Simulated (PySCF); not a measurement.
**Ge2BSiH8O: geometry relaxation**

The run: geometry relaxation of Ge2BSiH8O, multiplicity 2. Method and program: PBE0-D3(BJ)/def2-SVP geometry optimisation, gas phase (PySCF 2.14.0).

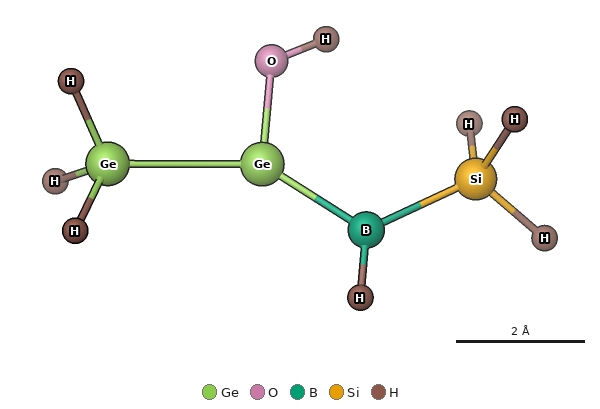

Figure 1. The structure as given in the input (ball-and-stick view, seen at a tilt). Sticks mark near contacts.

Results in brief:

- outcome: converged
- total energy: −4546.907273 hartree
- ⟨S²⟩: 0.753
- dipole moment: 1.63 D
- point group: C1
- hardware: 1 CPU thread, shared host
- wall time: 4 min
- peak memory: 0.75 GiB

The input:
```
{"job": {"xc": "PBE0", "basis": "def2-SVP", "d3": "d3bj", "grid": 2, "kind": "geom", "shake": 0.01}, "charge": 0, "multiplicity": 2}
Ge     0.409357     0.325233    -0.286635
Ge     2.079318     1.746386    -1.363446
O      0.918461     0.582979     1.371027
B     -1.109110    -0.840082    -0.580474
Si    -2.008923    -1.654494     0.962411
H      2.359241     3.056746    -0.659742
H      3.454348     1.108811    -1.516130
H      1.741047     2.161218    -2.777541
H      0.475055     0.132971     2.098656
H     -1.477958    -0.973401    -1.682551
H     -2.978753    -0.769913     1.683157
H     -2.759471    -2.878694     0.709862
H     -1.092403    -2.015132     2.048810
```

The first line tells a small driver script what to run in PySCF; the rest is the geometry in Å.

Launched with:
```bash
OMP_NUM_THREADS=1 python <driver script> task.json out
```

The program's output:
```
step   0  E = -4546.89664799  max force = 0.018011
step   1  E = -4546.90566729  max force = 0.005206
step   2  E = -4546.90612767  max force = 0.001315
step   3  E = -4546.90632543  max force = 0.001383
step   4  E = -4546.90643589  max force = 0.001219
step   5  E = -4546.90662014  max force = 0.001574
step   6  E = -4546.90682660  max force = 0.001220
step   7  E = -4546.90709725  max force = 0.001505
step   8  E = -4546.90720271  max force = 0.000862
step   9  E = -4546.90724785  max force = 0.000487
step  10  E = -4546.90726368  max force = 0.000581
step  11  E = -4546.90727334  max force = 0.000433
optimisation converged
```

Trajectory as extended XYZ (Å, eV, eV/Å), 12 frames, from step=0 to step=11:
```
13
Properties=species:S:1:pos:R:3:forces:R:3 step=0 energy=-123727.35988
Ge    0.4094    0.3252   -0.2866    0.3441   0.2918  -0.0979
Ge    2.0793    1.7464   -1.3635    0.1473  -0.0406  -0.2046
O     0.9185    0.5830    1.3710    0.4835   0.3150   0.6176
B    -1.1091   -0.8401   -0.5805    0.0433   0.1271   0.1111
Si   -2.0089   -1.6545    0.9624   -0.3042   0.3029   0.5105
H     2.3592    3.0568   -0.6597   -0.1895   0.2983   0.5326
H     3.4543    1.1088   -1.5161    0.1845  -0.4637   0.1673
H     1.7410    2.1612   -2.7775   -0.4386  -0.0347  -0.5091
H     0.4751    0.1330    2.0987   -0.1797  -0.1568  -0.1615
H    -1.4780   -0.9734   -1.6825   -0.2838  -0.1306  -0.9262
H    -2.9787   -0.7699    1.6832   -0.0899   0.2660  -0.1485
H    -2.7595   -2.8787    0.7099   -0.3582  -0.6425  -0.3626
H    -1.0924   -2.0151    2.0488    0.6412  -0.1321   0.4713
13
Properties=species:S:1:pos:R:3:forces:R:3 step=1 energy=-123727.60531
Ge    0.4610    0.3644   -0.2065    0.1185   0.0820   0.2677
Ge    2.0512    1.7307   -1.4022    0.2212   0.1728  -0.1886
O     0.9949    0.6146    1.4800   -0.0140  -0.0104  -0.2080
B    -1.0680   -0.7977   -0.5820   -0.0844  -0.0103   0.0041
Si   -1.9927   -1.6391    0.9716   -0.0695   0.0073   0.1369
H     2.2702    3.0455   -0.6293   -0.0344  -0.0790   0.0018
H     3.3988    0.9863   -1.5227   -0.0914   0.0065   0.0539
H     1.5599    2.0590   -2.8276   -0.0543  -0.0719   0.1022
H     0.4908    0.1086    2.1299   -0.0440  -0.0531  -0.0395
H    -1.4175   -0.9184   -1.7276    0.0226   0.0168  -0.0918
H    -2.9715   -0.6954    1.6129   -0.0102   0.0143  -0.0508
H    -2.7394   -2.8887    0.6433   -0.0328  -0.0762  -0.0408
H    -1.0275   -1.9866    2.0675    0.0729   0.0012   0.0528
13
Properties=species:S:1:pos:R:3:forces:R:3 step=2 energy=-123727.61784
Ge    0.4739    0.3772   -0.1942    0.0028  -0.0103   0.0302
Ge    2.0573    1.7434   -1.4106    0.0676   0.0577  -0.0568
O     1.0089    0.5904    1.4878    0.0362   0.0102   0.0033
B    -1.0600   -0.7880   -0.5718   -0.0413  -0.0162  -0.0036
Si   -2.0012   -1.6336    0.9790   -0.0146   0.0036   0.0427
H     2.2773    3.0533   -0.6385   -0.0088  -0.0061   0.0125
H     3.3932    0.9905   -1.5357   -0.0072  -0.0129   0.0247
H     1.5273    2.0513   -2.8203   -0.0423  -0.0289   0.0136
H     0.5016    0.0594    2.1155   -0.0189  -0.0250  -0.0162
H    -1.3903   -0.9142   -1.7256    0.0076   0.0229  -0.0193
H    -3.0088   -0.6941    1.5796   -0.0076  -0.0026  -0.0269
H    -2.7231   -2.9014    0.6431    0.0189  -0.0077  -0.0040
H    -1.0458   -1.9511    2.0989    0.0076   0.0154  -0.0002
13
Properties=species:S:1:pos:R:3:forces:R:3 step=3 energy=-123727.62322
Ge    0.4810    0.3816   -0.1838   -0.0184  -0.0427  -0.0711
Ge    2.0569    1.7523   -1.4122   -0.0259  -0.0149   0.0335
O     1.0243    0.5482    1.4979    0.0369   0.0074   0.0637
B    -1.0567   -0.7796   -0.5733    0.0053  -0.0151  -0.0028
Si   -2.0034   -1.6153    0.9822   -0.0036   0.0100  -0.0365
H     2.2789    3.0586   -0.6369    0.0080   0.0169  -0.0062
H     3.3851    0.9904   -1.5457    0.0177   0.0009  -0.0018
H     1.4847    2.0437   -2.8068   -0.0057   0.0018  -0.0187
H     0.5160   -0.0097    2.1018   -0.0041  -0.0042   0.0039
H    -1.3692   -0.9124   -1.7330   -0.0133   0.0314   0.0262
H    -3.0492   -0.6872    1.5312   -0.0107  -0.0116  -0.0027
H    -2.6811   -2.9120    0.6600    0.0274   0.0038   0.0199
H    -1.0568   -1.8757    2.1258   -0.0136   0.0163  -0.0074
13
Properties=species:S:1:pos:R:3:forces:R:3 step=4 energy=-123727.62622
Ge    0.4885    0.3814   -0.1754   -0.0061  -0.0503  -0.0537
Ge    2.0560    1.7570   -1.4123   -0.0627  -0.0431   0.0600
O     1.0462    0.5138    1.5055    0.0173  -0.0011   0.0397
B    -1.0562   -0.7706   -0.5706    0.0293  -0.0119  -0.0025
Si   -2.0112   -1.6026    0.9814    0.0112   0.0218  -0.0465
H     2.2838    3.0639   -0.6399    0.0094   0.0199  -0.0126
H     3.3816    0.9934   -1.5577    0.0211   0.0071  -0.0121
H     1.4559    2.0394   -2.7970    0.0158   0.0142  -0.0250
H     0.5382   -0.0594    2.0960    0.0024   0.0102   0.0082
H    -1.3594   -0.9017   -1.7327   -0.0312   0.0344   0.0240
H    -3.0962   -0.6959    1.4873   -0.0130  -0.0149   0.0025
H    -2.6390   -2.9279    0.6756    0.0228   0.0022   0.0184
H    -1.0780   -1.8078    2.1471   -0.0162   0.0113  -0.0004
13
Properties=species:S:1:pos:R:3:forces:R:3 step=5 energy=-123727.63124
Ge    0.5005    0.3733   -0.1636    0.0354  -0.0400  -0.0029
Ge    2.0540    1.7591   -1.4084   -0.0810  -0.0599   0.0630
O     1.0878    0.4452    1.5132   -0.0240  -0.0114  -0.0243
B    -1.0638   -0.7486   -0.5692    0.0551  -0.0074  -0.0027
Si   -2.0224   -1.5783    0.9790    0.0180   0.0252  -0.0323
H     2.2927    3.0686   -0.6438    0.0031   0.0160  -0.0131
H     3.3786    0.9980   -1.5758    0.0163   0.0114  -0.0195
H     1.4175    2.0324   -2.7794    0.0406   0.0245  -0.0244
H     0.5744   -0.1438    2.0842    0.0090   0.0277   0.0190
H    -1.3645   -0.8638   -1.7330   -0.0527   0.0345   0.0162
H    -3.1881   -0.7338    1.4046   -0.0143  -0.0161   0.0050
H    -2.5370   -2.9598    0.7167    0.0104  -0.0074   0.0075
H    -1.1196   -1.6657    2.1829   -0.0157   0.0030   0.0086
13
Properties=species:S:1:pos:R:3:forces:R:3 step=6 energy=-123727.63686
Ge    0.5135    0.3643   -0.1544    0.0522  -0.0274   0.0483
Ge    2.0558    1.7537   -1.4070   -0.0555  -0.0459   0.0278
O     1.1302    0.3951    1.5145   -0.0563  -0.0195  -0.0627
B    -1.0779   -0.7180   -0.5600    0.0601  -0.0015  -0.0108
Si   -2.0344   -1.5663    0.9764    0.0221   0.0272   0.0142
H     2.3034    3.0694   -0.6548   -0.0086   0.0029  -0.0053
H     3.3830    0.9991   -1.5897    0.0014   0.0104  -0.0143
H     1.4039    2.0223   -2.7730    0.0457   0.0204  -0.0106
H     0.6050   -0.1877    2.0818    0.0190   0.0370   0.0176
H    -1.3941   -0.7991   -1.7217   -0.0578   0.0264  -0.0028
H    -3.2776   -0.8063    1.3352   -0.0124  -0.0131  -0.0019
H    -2.4277   -2.9925    0.7472    0.0013  -0.0164  -0.0126
H    -1.1728   -1.5511    2.2130   -0.0111  -0.0006   0.0132
13
Properties=species:S:1:pos:R:3:forces:R:3 step=7 energy=-123727.64422
Ge    0.5267    0.3503   -0.1481    0.0550   0.0048   0.0690
Ge    2.0625    1.7353   -1.4078    0.0085  -0.0048  -0.0365
O     1.1815    0.3453    1.5066   -0.0774  -0.0213  -0.0721
B    -1.1092   -0.6640   -0.5439    0.0367   0.0063  -0.0137
Si   -2.0451   -1.5602    0.9748   -0.0023   0.0106   0.0647
H     2.3129    3.0607   -0.6721   -0.0204  -0.0111   0.0119
H     3.3960    0.9916   -1.5959   -0.0138   0.0020   0.0017
H     1.4171    2.0020   -2.7785    0.0282   0.0042   0.0094
H     0.6353   -0.2028    2.0885    0.0271   0.0252   0.0097
H    -1.4705   -0.6764   -1.6949   -0.0376   0.0079  -0.0136
H    -3.3857   -0.9472    1.2537   -0.0036  -0.0047  -0.0098
H    -2.2581   -3.0291    0.7751   -0.0012  -0.0210  -0.0300
H    -1.2534   -1.4226    2.2498    0.0009   0.0019   0.0094
13
Properties=species:S:1:pos:R:3:forces:R:3 step=8 energy=-123727.64709
Ge    0.5251    0.3493   -0.1515    0.0275   0.0171   0.0322
Ge    2.0696    1.7220   -1.4123    0.0333   0.0135  -0.0416
O     1.1897    0.3451    1.4974   -0.0425  -0.0077  -0.0391
B    -1.1306   -0.6354   -0.5357    0.0087   0.0070   0.0025
Si   -2.0444   -1.5656    0.9774   -0.0099  -0.0047   0.0443
H     2.3119    3.0504   -0.6787   -0.0163  -0.0110   0.0131
H     3.4060    0.9798   -1.5847   -0.0122  -0.0030   0.0095
H     1.4476    1.9894   -2.7933    0.0071  -0.0052   0.0115
H     0.6372   -0.1774    2.0960    0.0137   0.0038   0.0009
H    -1.5235   -0.6131   -1.6766   -0.0152  -0.0034  -0.0085
H    -3.4148   -1.0163    1.2425    0.0006  -0.0001  -0.0076
H    -2.1904   -3.0422    0.7650    0.0015  -0.0093  -0.0205
H    -1.2731   -1.4028    2.2618    0.0037   0.0029   0.0033
13
Properties=species:S:1:pos:R:3:forces:R:3 step=9 energy=-123727.64832
Ge    0.5176    0.3562   -0.1575   -0.0048   0.0154  -0.0163
Ge    2.0766    1.7147   -1.4169    0.0250   0.0117  -0.0181
O     1.1845    0.3580    1.4883   -0.0018  -0.0005   0.0038
B    -1.1470   -0.6181   -0.5306   -0.0035   0.0050   0.0138
Si   -2.0412   -1.5723    0.9814   -0.0036  -0.0064   0.0088
H     2.3088    3.0433   -0.6806   -0.0066  -0.0041   0.0056
H     3.4125    0.9678   -1.5664   -0.0046  -0.0038   0.0092
H     1.4767    1.9799   -2.8071   -0.0034  -0.0055   0.0040
H     0.6332   -0.1539    2.0965    0.0001  -0.0073  -0.0020
H    -1.5597   -0.5822   -1.6646   -0.0011  -0.0074  -0.0008
H    -3.4208   -1.0505    1.2530    0.0009   0.0010  -0.0018
H    -2.1621   -3.0486    0.7465    0.0023   0.0007  -0.0053
H    -1.2689   -1.4116    2.2654    0.0010   0.0012  -0.0008
13
Properties=species:S:1:pos:R:3:forces:R:3 step=10 energy=-123727.64875
Ge    0.5106    0.3638   -0.1621   -0.0138   0.0103  -0.0299
Ge    2.0809    1.7129   -1.4189    0.0081   0.0033   0.0013
O     1.1791    0.3641    1.4826    0.0123  -0.0011   0.0175
B    -1.1566   -0.6089   -0.5285   -0.0031   0.0022   0.0122
Si   -2.0387   -1.5746    0.9840    0.0002  -0.0025  -0.0079
H     2.3069    3.0419   -0.6816   -0.0005   0.0015  -0.0008
H     3.4152    0.9607   -1.5513    0.0006  -0.0022   0.0056
H     1.4930    1.9741   -2.8145   -0.0031  -0.0026  -0.0010
H     0.6299   -0.1489    2.0917   -0.0041  -0.0061  -0.0025
H    -1.5773   -0.5719   -1.6598    0.0023  -0.0058   0.0027
H    -3.4215   -1.0650    1.2616    0.0004   0.0002   0.0018
H    -2.1485   -3.0502    0.7381    0.0015   0.0032   0.0022
H    -1.2630   -1.4152    2.2661   -0.0009  -0.0005  -0.0013
13
Properties=species:S:1:pos:R:3:forces:R:3 step=11 energy=-123727.64901
Ge    0.5037    0.3713   -0.1664   -0.0103   0.0051  -0.0223
Ge    2.0843    1.7128   -1.4193   -0.0052  -0.0028   0.0118
O     1.1749    0.3646    1.4775    0.0129  -0.0035   0.0138
B    -1.1649   -0.6011   -0.5278   -0.0005  -0.0006   0.0059
Si   -2.0366   -1.5748    0.9858    0.0010   0.0013  -0.0123
H     2.3058    3.0434   -0.6837    0.0023   0.0039  -0.0049
H     3.4170    0.9556   -1.5355    0.0030  -0.0001   0.0020
H     1.5066    1.9685   -2.8199    0.0000   0.0001  -0.0034
H     0.6268   -0.1523    2.0843   -0.0047  -0.0018  -0.0010
H    -1.5908   -0.5654   -1.6572    0.0021  -0.0021   0.0033
H    -3.4227   -1.0766    1.2677    0.0003  -0.0004   0.0029
H    -2.1349   -3.0504    0.7355    0.0001   0.0022   0.0045
H    -1.2588   -1.4126    2.2662   -0.0011  -0.0011  -0.0003
```

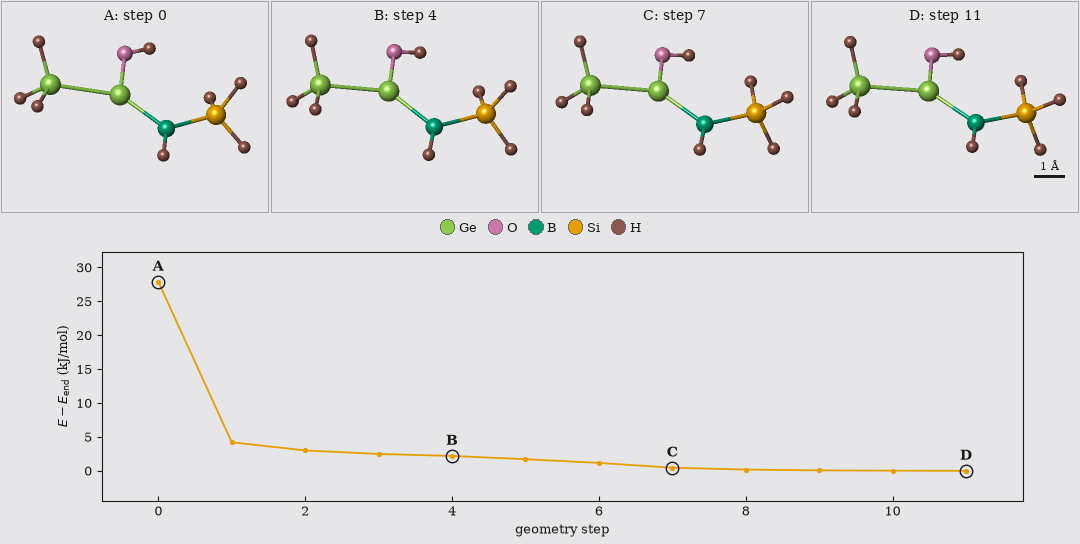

Figure 2. Frames of the relaxation (ball-and-stick view, seen at a tilt) above the curves, on which the letters mark them (steps are counted from 0).

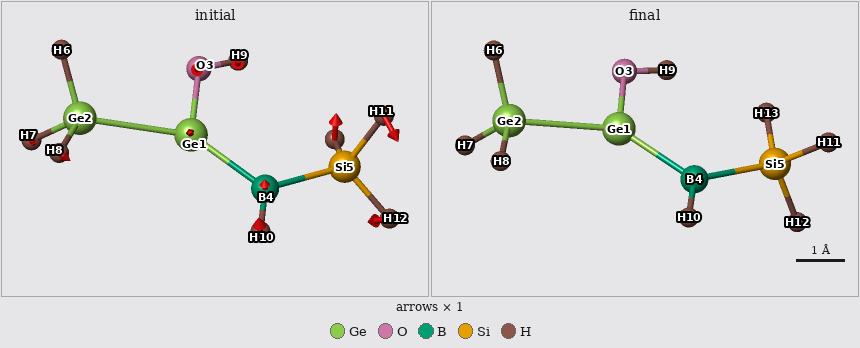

Figure 3. Before (left) and after (right) the relaxation, at one scale (ball-and-stick view, seen at a tilt). The red arrows give the displacements, at true length. H11 moves most after the best rigid fit: 0.70 Å. Largest moves by element: H 0.70 Å, O 0.35 Å, B 0.25 Å, Ge 0.16 Å, Si 0.08 Å. Distances before and after: Si5–H12 1.458 → 1.500 Å, Si5–H13 1.466 → 1.507 Å, B4–H10 1.170 → 1.208 Å, B4–Si5 1.963 → 2.000 Å. Among the angles that change: Ge1–O3–H9 120.8° → 111.6°, Ge2–Ge1–B4 145.0° → 137.1°, H7–Ge2–H8 102.9° → 109.8°. The energy falls by 27.9 kJ/mol in 11 geometry steps. The largest force component goes from 0.93 to 0.022 eV/Å. (Atoms are counted from 1 in the order of the input.)

Hardware: one thread of AMD EPYC 7R43. The machine was shared with other jobs.
